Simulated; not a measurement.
## Run report: CuCl (charge −1), single-point calculation

- system: CuCl, charge −1, multiplicity 2
- method: wB97M-V/def2-TZVPP, UKS

The geometry was optimised with PBE0/def2-SVP.

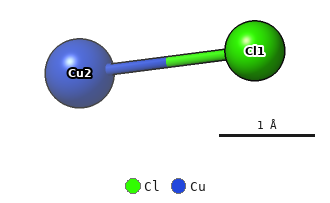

**Figure 1.** The structure as given in the input (ball-and-stick view, seen at an oblique angle; atoms are numbered from 1 in the order of the input). Sticks mark near contacts.

## The input
```yaml
basis:
  gaussian:
    orbitals: def2-TZVPP
crystal:
  periodic: [false, false, false]
  atoms:
    - symbol: Cl
      position_ang: [0.952265, -0.364445, 0.473543]
    - symbol: Cu
      position_ang: [-0.922765, 0.304245, -0.469543]
total_charge: -1
magnetization:
  spin_polarized: true
  initial_magnetization: 1
hamiltonian:
  xc: {name: wB97M-V}
```

Hardware: 1 thread of Arm Neoverse V2, 24 GiB of memory available, shared host.

Run as:
```bash
dft run input.yaml --threads 1 --pin off --max-ram 3480MiB --events-out events.jsonl --progress --plain --runs-dir runs
```

## What the program printed
```
Functional definition: wB97M-V
  name "wB97M-V"
  parameter omega = 0.3/bohr
  parameter cx = 0.15
  parameter cx01 = 1.007
  parameter cx10 = 0.259
  parameter css00 = 0.443
  parameter css04 = -1.437
  parameter css10 = -4.535
  parameter css20 = -3.390
  parameter css43 = 4.278
  parameter cos00 = 1.000
  parameter cos10 = 1.358
  parameter cos20 = 2.924
  parameter cos21 = -8.812
  parameter cos60 = -1.390
  parameter cos61 = 9.142
  parameter b = 6.0
  parameter c = 0.01
  gx(w, u) = 1 - cx + cx01*u + cx10*w
  gss(w, u) = css00 + css04*u^4 + css10*w + css20*w^2 + css43*w^4*u^3
  gos(w, u) = cos00 + cos10*w + (cos20 + cos21*u)*w^2 + (cos60 + cos61*u)*w^6
  exchange = spin_sum(e_x_unif_sr(omega)*gx(b97_w, b97_u_x)) + cx*exact_x_sr(omega) + exact_x_lr(omega)
  correlation = spin_sum(e_c_pw_mod_same_spin*gss(b97_w, b97_u_same))
      + integral(e_c_pw_mod_opposite_spin*gos(b97_w_opposite, b97_u_opposite)) + vv10(b, c)
859 factors; their error is unknown
108 factors; integrals over basis functions are off by at most 6.3e-5 eV
mean field evaluation 1: about -57149.8113 eV, gradient 8.9e1 eV
mean field evaluation 2: about -57120.7973 eV, gradient 1.7e2 eV
mean field evaluation 4: about -57162.6616 eV, gradient 1.7e0 eV
mean field evaluation 8: about -57162.8707 eV, gradient 1.6e-1 eV
mean field evaluation 16: about -57162.9005 eV, gradient 1.3e-3 eV
mean field -57162.90045051 eV, -2100.6978451505 hartree, gradient 1.3e-5 eV, S^2 0.752789; 0 other end points of the search recorded, 0 dependent functions left out
reference -57162.90048626 eV, -2100.6978464643 hartree; 24, 23 occupied and 82, 83 virtual orbitals, 859 factors
Total energy: -57162.90048626 eV, -2100.6978464643 hartree
```

## Results in brief

| quantity | value |
| --- | --- |
| outcome | converged |
| total energy | −2100.697846 hartree |
| basis functions | 106 |
| ⟨S²⟩ | 0.753 |
| SCF solution under orbital rotations | stable |
| wall time | 11 s |
| peak memory | 0.36 GiB |
